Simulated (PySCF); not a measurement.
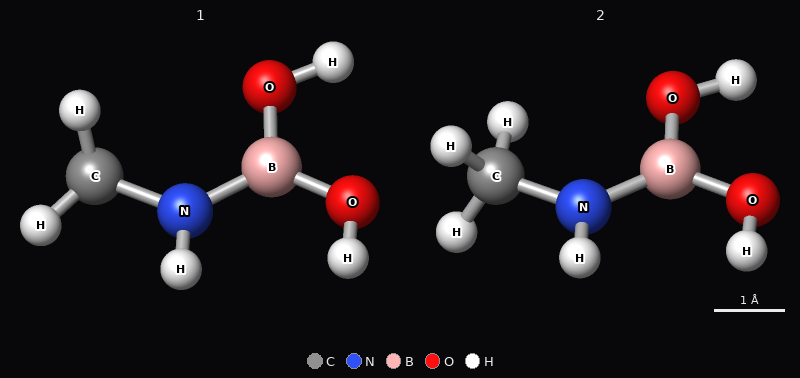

Two geometries of CH$_{6}$BNO$_{2}$, drawn at one scale. One is the start of a relaxation, the other its converged end. The picture is a ball-and-stick view, seen at a tilt.

All numbers below come from PBE0-D3(BJ)/def2-SVP geometry optimisation, gas phase in PySCF. 

Question: Which of the two is the end point?

Answer: Structure 2 is the relaxed one. The start comes from GFN2-xTB. Its atoms were then displaced at random by about 0.01 Å. Over 15 geometry steps the energy falls by 0.173 eV. An H atom moves most after the best rigid fit: 0.80 Å. Largest moves by element: H 0.80 Å, O 0.29 Å, N 0.11 Å, C 0.07 Å, B 0.05 Å. Some distances before and after: C–N 1.484 → 1.439 Å, C–H 1.067 → 1.098 Å, H–O 0.992 → 0.961 Å, B–O 1.360 → 1.378 Å. Among the angles between lasting bonds that change: N–C–H 108.6° → 112.4°, O–B–O 121.0° → 117.7°, H–C–H 110.5° → 107.5°. Among other motions, groups turn about C–N by about 55°. The run took 49 s on 1 thread of Arm Neoverse V1 (shared host).
